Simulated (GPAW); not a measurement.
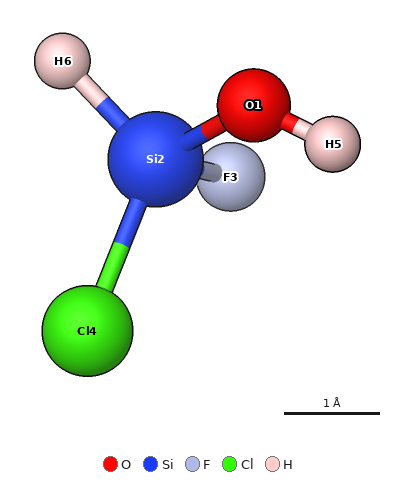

Fig. 1: The structure as given in the input (ball-and-stick view, seen at a tilt; atoms are numbered from 1 in the order of the input). Bond lengths as drawn: Cl–Si 2.00 Å, F–Si 1.61 Å, H–O 0.96 Å, H–Si 1.44 Å and O–Si 1.61 Å.

**Property calculation, with input and output: SiH₂ClOF (part 1 of 2)**

System: SiH₂ClOF, SMILES O[SiH](F)Cl.
Method: PBE/dzp, RKS, scalar-relativistic datasets (GPAW 26.7.0).

The geometry comes from this level: GFN2-xTB.

### Output
```
__  _  _
 | _ |_)|_||  |
 |__||  | ||/\| - 26.7.0

units:  Angstrom and eV
cores:  1
OpenMP: False

Versions:
  Python: 3.12.14
  ASE:    3.29.0
  Numpy:  2.5.5
  Scipy:  1.18.1
  Libxc:  7.0.0

        _gpaw.cpython-312-aarch64-linux-gnu.so

Input parameters:
  mode=LCAO(),
  basis={'default': 'dzp'},
  h=0.18,
  maxiter=150,
  xc=XC(name='PBE')
        .-----------------------------.
       /|                             |
      / |                             |
     /  |                             |
    /   |                             |
   /    |                             |
  /     |                             |
 *      |                             |
 |      |            F                |
 |      |                             |
 |      |            Si               |
 |      |       H O  Cl H             |
 |      |                             |
 |      |                             |
 |      .-----------------------------.
 |     /                             /
 |    /                             /
 |   /                             /
 |  /                             /
 | /                             /
 |/                             /
 *-----------------------------*

Atoms  # Å, Bohr magnetons
|   | symbol |        x |        y |        z |    initial magnetic moments |
|---|--------|----------|----------|----------|-----------------------------|
| 0 |      O | 5.391400 | 6.687700 | 4.500000 | ( 0.0000,  0.0000,  0.0000) |
| 1 |     Si | 6.686400 | 6.437500 | 5.415700 | ( 0.0000,  0.0000,  0.0000) |
| 2 |      F | 6.409400 | 7.089400 | 6.859100 | ( 0.0000,  0.0000,  0.0000) |
| 3 |     Cl | 7.048600 | 4.500000 | 5.747300 | ( 0.0000,  0.0000,  0.0000) |
| 4 |      H | 4.500000 | 6.427500 | 4.723100 | ( 0.0000,  0.0000,  0.0000) |
| 5 |      H | 7.747300 | 7.169100 | 4.781000 | ( 0.0000,  0.0000,  0.0000) |

Unit cell  # Å
| periodic |         x |         y |         z |   lengths |    angles |
|----------|-----------|-----------|-----------|-----------|-----------|
|       no | 12.247300 |  0.000000 |  0.000000 | 12.247300 | 90.000000 |
|       no |  0.000000 | 11.669100 |  0.000000 | 11.669100 | 90.000000 |
|       no |  0.000000 |  0.000000 | 11.359100 | 11.359100 | 90.000000 |

Number of symmetries: 1
Symmetry operations  # r_c * U_cc + t_c -> r_c
|   | kind |            matrix            |
|---|------|------------------------------|
| 0 |  E   |  1, 0, 0,  0, 1, 0,  0, 0, 1 |

BZ-sampling:
  Number of BZ points: 1
  Number of IBZ points: 1

  Monkhorst-Pack size: [1, 1, 1]
  Monkhorst-Pack shift: [0, 0, 0]

K-points  # in reciprocal-cell coordinates
|   |                                coordinates |     weight |
|---|--------------------------------------------|------------|
| 0 | (  0.00000000,   0.00000000,   0.00000000) | 1.00000000 |

basis functions: 62
Spin-components: 1 (collinear spins)
Bands:           18
Projectors:      26
Spin-degeneracy: 2
Datatype:        <class 'float'>

  Storage: CPU
  Wave functions: 8_928 bytes (8_928 per core)

Parallelization:
  kpt:    1
  domain: 1
  band:   1

Density:
  Valence electrons: 26.0
  Components: 1
  Grid points: [68 64 64]
  Charge: 0.0  # |e|

Potential:
  Grid points: [68 64 64]

species:
  O:
    name:    Oxygen
    Z:       8.0
    valence: 6
    core:    2
    charge:  0.0  # [|e|]
    file:    O.PBE.gz
    compensation charges:
      type: gauss
      rc: 0.21  # [Å]
      lmax: 2
    cutoffs:
      filter: 1.17  # [Å]
      core: 0.83  # [Å]
    projectors
    | kind |    occ | energy [eV] | rcut [Å] |
    |------|--------|-------------|----------|
    |   2s |  2.000 |     -23.961 |    0.688 |
    |   2p |  4.000 |      -9.029 |    0.598 |
    |    s |        |       3.251 |    0.688 |
    |    p |        |      18.182 |    0.598 |
    |    d |        |       0.000 |    0.619 |

    LCAO basis set for O:
      Name: dzp
      File: O.dzp.basis.gz
      Number of radial functions: 5
      Number of spherical harmonics: 13
        l=0, rc=4.3438 Bohr: 2s-sz confined orbital
        l=1, rc=5.3906 Bohr: 2p-sz confined orbital
        l=0, rc=2.2969 Bohr: 2s-dz split-valence wave
        l=1, rc=2.8906 Bohr: 2p-dz split-valence wave
        l=2, rc=5.3906 Bohr: d-type Gaussian polarization
      Number of RI-basis functions 0

  Si:
    name:    Silicon
    Z:       14.0
    valence: 4
    core:    10
    charge:  0.0  # [|e|]
    file:    Si.PBE.gz
    compensation charges:
      type: gauss
      rc: 0.33  # [Å]
      lmax: 2
    cutoffs:
      filter: 1.86  # [Å]
      core: 2.06  # [Å]
    projectors
    | kind |    occ | energy [eV] | rcut [Å] |
    |------|--------|-------------|----------|
    |   3s |  2.000 |     -10.812 |    1.058 |
    |   3p |  2.000 |      -4.081 |    1.058 |
    |    s |        |      16.399 |    1.058 |
    |    p |        |      23.130 |    1.058 |
    |    d |        |       0.000 |    1.058 |

    LCAO basis set for Si:
      Name: dzp
      File: Si.dzp.basis.gz
      Number of radial functions: 5
      Number of spherical harmonics: 13
        l=0, rc=6.8594 Bohr: 3s-sz confined orbital
        l=1, rc=9.0625 Bohr: 3p-sz confined orbital
        l=0, rc=3.8906 Bohr: 3s-dz split-valence wave
        l=1, rc=5.2344 Bohr: 3p-dz split-valence wave
        l=2, rc=9.0625 Bohr: d-type Gaussian polarization
      Number of RI-basis functions 0

  F:
    name:    Fluorine
    Z:       9.0
    valence: 7
    core:    2
    charge:  0.0  # [|e|]
    file:    F.PBE.gz
    compensation charges:
      type: gauss
      rc: 0.20  # [Å]
      lmax: 2
    cutoffs:
      filter: 1.14  # [Å]
      core: 0.74  # [Å]
    projectors
    | kind |    occ | energy [eV] | rcut [Å] |
    |------|--------|-------------|----------|
    |   2s |  2.000 |     -29.898 |    0.635 |
    |   2p |  5.000 |     -11.110 |    0.635 |
    |    s |        |      -2.687 |    0.635 |
    |    p |        |      16.102 |    0.635 |
    |    d |        |       0.000 |    0.635 |

    LCAO basis set for F:
      Name: dzp
      File: F.dzp.basis.gz
      Number of radial functions: 5
      Number of spherical harmonics: 13
        l=0, rc=3.8594 Bohr: 2s-sz confined orbital
        l=1, rc=4.8750 Bohr: 2p-sz confined orbital
        l=0, rc=2.0156 Bohr: 2s-dz split-valence wave
        l=1, rc=2.6094 Bohr: 2p-dz split-valence wave
        l=2, rc=4.8750 Bohr: d-type Gaussian polarization
      Number of RI-basis functions 0

  Cl:
    name:    Chlorine
    Z:       17.0
    valence: 7
    core:    10
    charge:  0.0  # [|e|]
    file:    Cl.PBE.gz
    compensation charges:
      type: gauss
      rc: 0.25  # [Å]
      lmax: 2
    cutoffs:
      filter: 1.40  # [Å]
      core: 1.49  # [Å]
    projectors
    | kind |    occ | energy [eV] | rcut [Å] |
    |------|--------|-------------|----------|
    |   3s |  2.000 |     -20.689 |    0.794 |
    |   3p |  5.000 |      -8.594 |    0.794 |
    |    s |        |       6.523 |    0.794 |
    |    p |        |      18.617 |    0.794 |
    |    d |        |       0.000 |    0.794 |

    LCAO basis set for Cl:
      Name: dzp
      File: Cl.dzp.basis.gz
      Number of radial functions: 5
      Number of spherical harmonics: 13
        l=0, rc=5.1719 Bohr: 3s-sz confined orbital
        l=1, rc=6.2656 Bohr: 3p-sz confined orbital
        l=0, rc=2.8281 Bohr: 3s-dz split-valence wave
        l=1, rc=3.5156 Bohr: 3p-dz split-valence wave
        l=2, rc=6.2656 Bohr: d-type Gaussian polarization
      Number of RI-basis functions 0

  H:
    name:    Hydrogen
    Z:       1.0
    valence: 1
    core:    0
    charge:  0.0  # [|e|]
    file:    H.PBE.gz
    compensation charges:
      type: gauss
      rc: 0.15  # [Å]
      lmax: 2
    cutoffs:
      filter: 0.85  # [Å]
      core: 0.53  # [Å]
    projectors
    | kind |    occ | energy [eV] | rcut [Å] |
    |------|--------|-------------|----------|
    |   1s |  1.000 |      -6.494 |    0.476 |
    |    s |        |      20.717 |    0.476 |
    |    p |        |       0.000 |    0.476 |

    LCAO basis set for H:
      Name: dzp
      File: H.dzp.basis.gz
      Number of radial functions: 3
      Number of spherical harmonics: 5
        l=0, rc=6.4219 Bohr: 1s-sz confined orbital
        l=0, rc=3.6094 Bohr: 1s-dz split-valence wave
        l=1, rc=6.4219 Bohr: p-type Gaussian polarization
      Number of RI-basis functions 0

Reference energy: -25221.207057  # eV

eigensolver:
  <gpaw.new.lcao.eigensolver.LCAOEigensolver object at 0xec698f898230>
density mixing:
  MSR1-Mixer
  Pratt-step length: 0.05
  Maximum mixing coefficient: 0.75
  Old densities: 10
  SVD Regularization: 0.005
  Good broyden scale: 1.0
  Trust region scale: 1.0
  Backstep threshold: 4.0
  History deletion threshold: 6.0
  Fourier metric: weight=20.0, sigma=0.015

occupation numbers:
  # Zero width

FastPoissonSolver using
    Stencil: 6*3+1=19 point O(h^6) finite-difference Laplacian
    FFT axes: []
    FST axes: [np.int64(1), np.int64(2), np.int64(0)]

xc functional:
  name: PBE with 2 nearest neighbor stencil
interpolation: tri-quintic # 5. degree polynomial

        .-----------------------------.
       /|                             |
      / |                             |
     /  |                             |
    /   |                             |
   /    |                             |
  /     |                             |
 *      |                             |
 |      |            F                |
 |      |                             |
 |      |            Si               |
 |      |       H O  Cl H             |
 |      |                             |
 |      |                             |
 |      .-----------------------------.
 |     /                             /
 |    /                             /
 |   /                             /
 |  /                             /
 | /                             /
 |/                             /
 *-----------------------------*

Atoms  # Å, Bohr magnetons
|   | symbol |        x |        y |        z |    initial magnetic moments |
|---|--------|----------|----------|----------|-----------------------------|
| 0 |      O | 5.391400 | 6.687700 | 4.500000 | ( 0.0000,  0.0000,  0.0000) |
| 1 |     Si | 6.686400 | 6.437500 | 5.415700 | ( 0.0000,  0.0000,  0.0000) |
| 2 |      F | 6.409400 | 7.089400 | 6.859100 | ( 0.0000,  0.0000,  0.0000) |
| 3 |     Cl | 7.048600 | 4.500000 | 5.747300 | ( 0.0000,  0.0000,  0.0000) |
| 4 |      H | 4.500000 | 6.427500 | 4.723100 | ( 0.0000,  0.0000,  0.0000) |
| 5 |      H | 7.747300 | 7.169100 | 4.781000 | ( 0.0000,  0.0000,  0.0000) |

Unit cell  # Å
| periodic |         x |         y |         z |   lengths |    angles |
|----------|-----------|-----------|-----------|-----------|-----------|
|       no | 12.247300 |  0.000000 |  0.000000 | 12.247300 | 90.000000 |
|       no |  0.000000 | 11.669100 |  0.000000 | 11.669100 | 90.000000 |
|       no |  0.000000 |  0.000000 | 11.359100 | 11.359100 | 90.000000 |

Number of symmetries: 1
Symmetry operations  # r_c * U_cc + t_c -> r_c
|   | kind |            matrix            |
|---|------|------------------------------|
| 0 |  E   |  1, 0, 0,  0, 1, 0,  0, 0, 1 |

BZ-sampling:
  Number of BZ points: 1
  Number of IBZ points: 1
```

Timing: the GPAW run behind this (6 atoms in its input) took 9.8 s of wall time on one thread of Arm Neoverse V2. The host was shared with other jobs.
